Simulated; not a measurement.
# CH$_{6}$B$_{2}$Si: what the fields show

Input file:

```
crystal:
  periodic: [false, false, false]
  atoms:
    - {symbol: C, position_ang: [0.796159, 0.975419, 1.657811]}
    - {symbol: B, position_ang: [1.802815, 1.987558, 1.750471]}
    - {symbol: B, position_ang: [0.477798, 1.960619, 0.652567]}
    - {symbol: Si, position_ang: [-0.748432, 2.540414, -0.815857]}
    - {symbol: H, position_ang: [2.787221, 2.453779, 2.232618]}
    - {symbol: H, position_ang: [1.436625, 2.861212, 0.788587]}
    - {symbol: H, position_ang: [0.446945, 0.037858, 2.064150]}
    - {symbol: H, position_ang: [0.001661, 2.673406, -2.102715]}
    - {symbol: H, position_ang: [-1.850455, 1.552592, -1.004827]}
    - {symbol: H, position_ang: [-1.348832, 3.873445, -0.501440]}
basis:
  gaussian:
    orbitals: def2-TZVPD
hamiltonian:
  xc: pbe0
output: {forces: true, orbitals: {seedname: orbitals}}
```

Run with:

```sh
dft run input.yaml --threads 1 --pin off --max-ram 2610MiB --events-out events.jsonl --progress --plain --runs-dir runs
```

Geometry: PBE0-D3(BJ)/pcseg-1.

The calculation used isolated molecule in a Gaussian basis; Kohn-Sham density functional theory, functional PBE0.

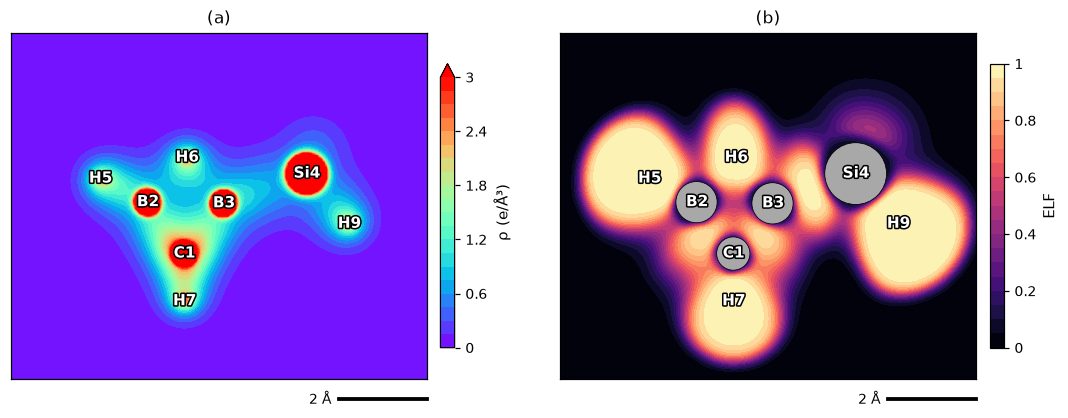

Figure 1. (a) electron density; (b) ELF on the plane of atoms C1, B2 and H6. Grey discs cover the atomic cores in the ELF map.

**What do the fields say about this system?**

The section cuts through C, B, Si and H sites.
C–B (1.43 Å): the density is about 1.7 e/Å³ at the midpoint; the ELF peaks at about 0.90 between the atoms, as expected for a covalent bond.
B–B (1.72 Å): ρ is about 0.83 e/Å³ halfway; the ELF reaches about 0.55 near the midpoint.
Si–B (2.00 Å): ρ is about 0.79 e/Å³ halfway; the ELF peaks at about 1 between the atoms (a covalent bond).
C–H (1.08 Å): ρ is about 2 e/Å³ halfway; the ELF climbs to about 1 towards the hydrogen, as it does in any bond to H: an ordinary covalent bond to hydrogen.
B–H (1.19 Å): ρ is about 1.3 e/Å³ halfway; the ELF climbs to about 1 towards the hydrogen; an ordinary covalent bond to hydrogen.

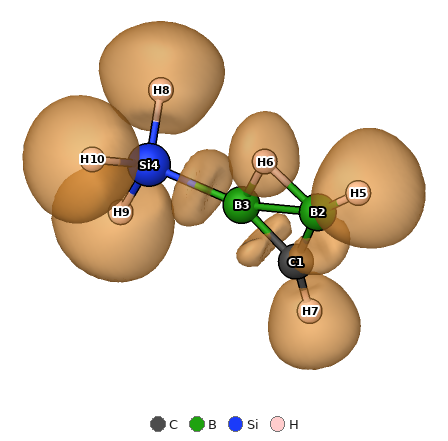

Figure 2. Isosurface of the ELF at 0.85 (orange), seen at an oblique angle. Core shells and regions of very low density are left out.

**Identify the bonds, lone pairs and shells in this picture.**

At this value the surface marks out two regions between bonded B–C atoms (shared pairs), one region between bonded B–Si atoms (shared pairs) and six regions around hydrogen nuclei.

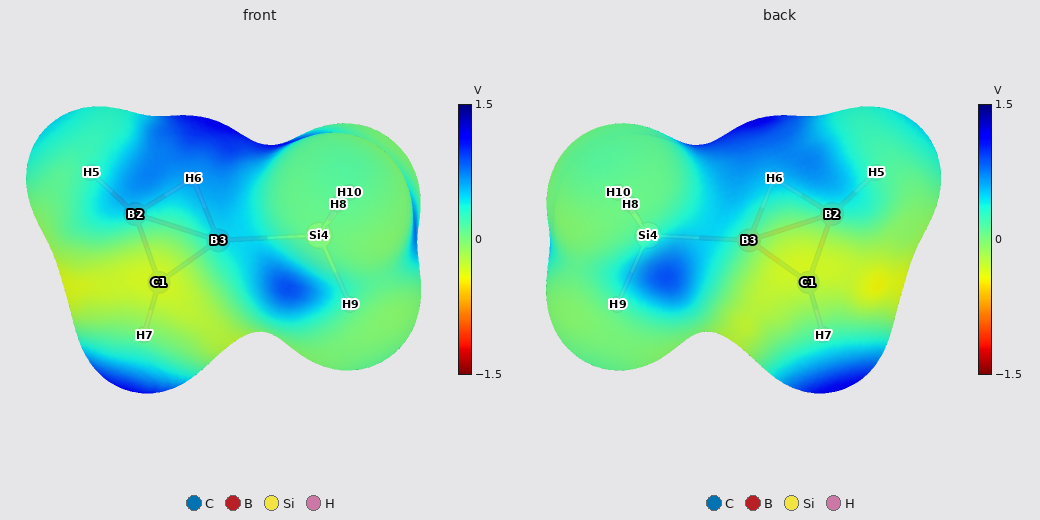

Figure 3. The electrostatic potential painted on the density surface at 0.002 e/bohr³, seen from the front and from behind; red is negative and blue positive.

**Describe the electrostatic potential map.**

The most negative region (about −0.4 V, or −9 kcal/mol for a unit charge) lies over C1, the most positive (about +1.2 V, or +28 kcal/mol for a unit charge) over H6 and H7.

**What dipole moment does the calculation give?**

Its dipole moment is 0.43 D.

The run behind this (10 atoms in its input) took 25 s on one thread of AMD EPYC (Zen 3). The host was shared, so the time is rough. The program was a development build.
